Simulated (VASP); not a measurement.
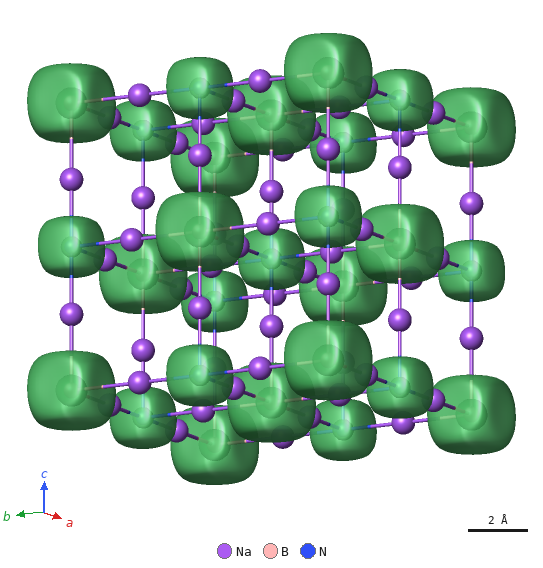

Figure 1: Na$_{6}$BN. Isosurface of the electron localisation function at 0.65 (green), seen at an oblique angle. Only the valence region is drawn (cores and ρ < 0.01 e/Å³ removed). Sticks mark near contacts.

Space group Fm-3m; a cell that goes back to a database of computed crystals (as listed there, or changed since), not necessarily the ambient phase; a generated structure, not necessarily the stable one.

Computed with VASP 6.6.1, Kohn-Sham DFT of a periodic cell, PBE, VASP PAW PBE potentials, recommended.

In a PAW calculation such maps are meaningful between the atoms, not at the nuclei.

### Where are the electrons localised?

The surface consists of four regions wrapped around B (the valence shell of each) and four regions wrapped around N (the valence shell of each), counted in one cell of 32 atoms. Any copies at cell faces, edges or corners count once. Along the contacts the grid gives the following. Na–N (2.35 Å): the ELF peaks at about 0.85 in the valence shell of N, 0.7 Å from its nucleus, and is about 0.25 at the midpoint; an ionic contact with no shared pair. Na–B (2.66 Å): the ELF peaks at about 0.85 in the valence shell of B, 0.9 Å from its nucleus, and is about 0.40 at the midpoint.

Time and hardware: the PBE single point behind this (8 atoms in its input) took 8.3 min on one MPI rank of Intel Xeon Platinum 8559C (Emerald Rapids). Launch command: `mpirun -np 1 vasp_std > vasp.out`. The host was shared with other jobs, which can slow a run.
